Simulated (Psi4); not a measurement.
# BLYP/def2-TZVPP run of SiH2O (oxosilane)

What is the energy change on altering one bond length of SiH2O (oxosilane) at BLYP/def2-TZVPP? 

The calculation is run with Psi4 1.11.

2 further runs of the same task are left out: 2 set aside as unsound or not needed.

## Step 1: Starting point

SiH2O has 4 atoms, charge 0, and is taken as a singlet. SMILES: `O=[SiH2]`. The coordinates come from a PBE0-D4/def2-TZVP relaxation.

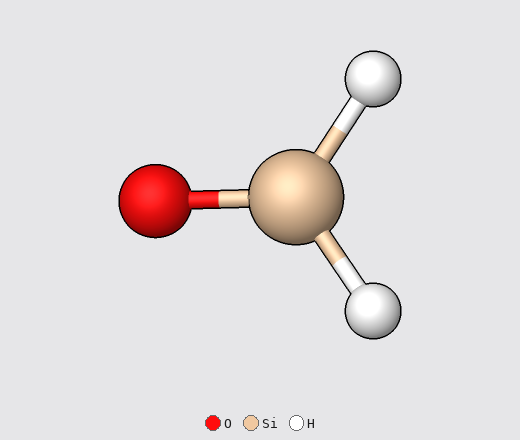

The structure, seen from a chosen angle (oxygen red, silicon light orange, hydrogen white).

## Step 2: A single-point energy at BLYP/def2-TZVPP

File job.in:

```
memory 2200 mb

molecule molecule1 {
  O
  Si 1 1.515752
  H 2 1.485479 1 124.04596
  H 2 1.485583 3 111.91136 1 -179.99635
  symmetry c1
  no_reorient
  no_com
}

set globals {
  basis                def2-TZVPP
  puream               true
  e_convergence        1e-09
  d_convergence        1e-08
  scf_type             pk
  dft_radial_points    99
  dft_spherical_points 590
}

energy('blyp')
```

The run is started by

```console
$ psi4 -i job.in -o job.out -n 1
```

job.out:

```text
[...]
  Running in c1 symmetry.
[...]
  Nuclear repulsion =   52.484779902490381
[...]
  Multiplicity = 1
[...]
  Nalpha       = 12
  Nbeta        = 12
[...]
    Number of basis functions: 101
[...]
   @RKS iter   1:  -365.56510802275540   -6.66823e-02   9.89284e-03 ADIIS/DIIS
[...]
   @RKS iter  11:  -365.94269943870177   -5.91740e-11   8.49953e-09 DIIS
[...]
    Orbital Energies [Eh]
    ---------------------
    Doubly Occupied:
       1A    -65.500056     2A    -18.744098     3A     -5.087929
       4A     -3.510940     5A     -3.502746     6A     -3.501701
       7A     -0.839964     8A     -0.471799     9A     -0.352128
      10A     -0.306529    11A     -0.283579    12A     -0.245203
[...]
  @RKS Final Energy:  -365.94269943870177
   => Energetics <=
    Nuclear Repulsion Energy =             52.4847799024903807
    One-Electron Energy =                -610.5350563602380589
    Two-Electron Energy =                 222.3494997831416526
    DFT Exchange-Correlation Energy =     -30.2419227640957331
    Empirical Dispersion Energy =           0.0000000000000000
    VV10 Nonlocal Energy =                  0.0000000000000000
    Total Energy =                       -365.9426994387017658
[...]
 Multipole Moments:
 ------------------------------------------------------------------------------------
     Multipole            Electronic (a.u.)      Nuclear  (a.u.)        Total (a.u.)
 ------------------------------------------------------------------------------------
 L = 1.  Multiply by 2.5417464519 to convert [e a0] to [Debye]
 Dipole X            :         -0.0000969            0.0000787           -0.0000182
 Dipole Y            :         -0.0001857            0.0001198           -0.0000659
 Dipole Z            :         -1.1437740            2.4851800            1.3414060
 Magnitude           :                                                    1.3414060
[...]
```

It took 7.2 s on 1 thread of Intel Xeon 6975P-C (Granite Rapids), shared host; peak memory 0.97 GiB.

## Step 3: The distorted shape, same level

File calc.in:

```
memory 2200 mb

molecule geom {
  O     -0.31854168    -0.59864634     4.53538427
  Si     0.20396759    -1.36152878     1.82438317
  H      1.04791928    -3.92361946     1.04751676
  H     -0.28345892     1.74365030    -2.13217799
  units au
  symmetry c1
}

set {
  basis def2-TZVPP
  puream true
  e_convergence 1e-09
  d_convergence 1e-08
  scf_type pk
  dft_radial_points 99
  dft_spherical_points 590
}

result = energy('blyp')
```

The run is started by

```console
$ psi4 -n 1 calc.in calc.out
```

calc.out:

```text
[...]
  Running in c1 symmetry.
[...]
  Nuclear repulsion =   49.739074108100780
[...]
  Multiplicity = 1
[...]
  Nalpha       = 12
  Nbeta        = 12
[...]
    Number of basis functions: 101
[...]
   @RKS iter   1:  -365.36327845951996    1.41514e-03   1.04125e-02 DIIS/ADIIS
[...]
   @RKS iter  15:  -365.83910846073974   -2.88196e-11   5.78211e-09 DIIS
[...]
    Orbital Energies [Eh]
    ---------------------
    Doubly Occupied:
       1A    -65.537146     2A    -18.775308     3A     -5.120793
       4A     -3.542866     5A     -3.537554     6A     -3.534579
       7A     -0.866375     8A     -0.467012     9A     -0.341261
      10A     -0.305334    11A     -0.298802    12A     -0.241090
[...]
  @RKS Final Energy:  -365.83910846073974
   => Energetics <=
    Nuclear Repulsion Energy =             49.7390741081007803
    One-Electron Energy =                -604.4974209776729595
    Two-Electron Energy =                 219.0100361926670587
    DFT Exchange-Correlation Energy =     -30.0907977838345886
    Empirical Dispersion Energy =           0.0000000000000000
    VV10 Nonlocal Energy =                  0.0000000000000000
    Total Energy =                       -365.8391084607397374
[...]
 Multipole Moments:
 ------------------------------------------------------------------------------------
     Multipole            Electronic (a.u.)      Nuclear  (a.u.)        Total (a.u.)
 ------------------------------------------------------------------------------------
 L = 1.  Multiply by 2.5417464519 to convert [e a0] to [Debye]
 Dipole X            :         -0.0375431            0.3505476            0.3130044
 Dipole Y            :         -0.7944810           -0.0076150           -0.8020960
 Dipole Z            :          2.4968220           -3.1857291           -0.6889071
 Magnitude           :                                                    1.1026889
[...]
```

Wall time 8.1 s (1 thread of Intel Xeon 6975P-C (Granite Rapids), shared host); peak memory 0.92 GiB.

## Step 4: Summary of results

Level: BLYP/def2-TZVPP.

```
                                                          quantity          value
                                         first shape: total energy  -365.94270 Eh
                                        first shape: dipole moment         3.41 D
                                          first shape: HOMO energy       -6.67 eV
                                          first shape: LUMO energy       -2.98 eV
                                        first shape: HOMO–LUMO gap        3.69 eV
                                     distorted shape: total energy  -365.83911 Eh
                                    distorted shape: dipole moment         2.80 D
                                      distorted shape: HOMO energy       -6.56 eV
                                      distorted shape: LUMO energy       -4.31 eV
                                    distorted shape: HOMO–LUMO gap        2.25 eV
energy change with the Si2–H4 bond stretched from 1.486 to 2.674 Å       2.819 eV
```

What this shows: One bond (distorted shape) is far stretched, which a spin-restricted single reference describes badly; a broken-symmetry solution may lie lower. With the Si2–H4 bond stretched from 1.486 to 2.674 Å the energy rises by 2.82 eV (65 kcal/mol). The first shape isn't relaxed at this level, so the change isn't measured from a minimum. A restricted reference can't describe the breaking bond well at this length.
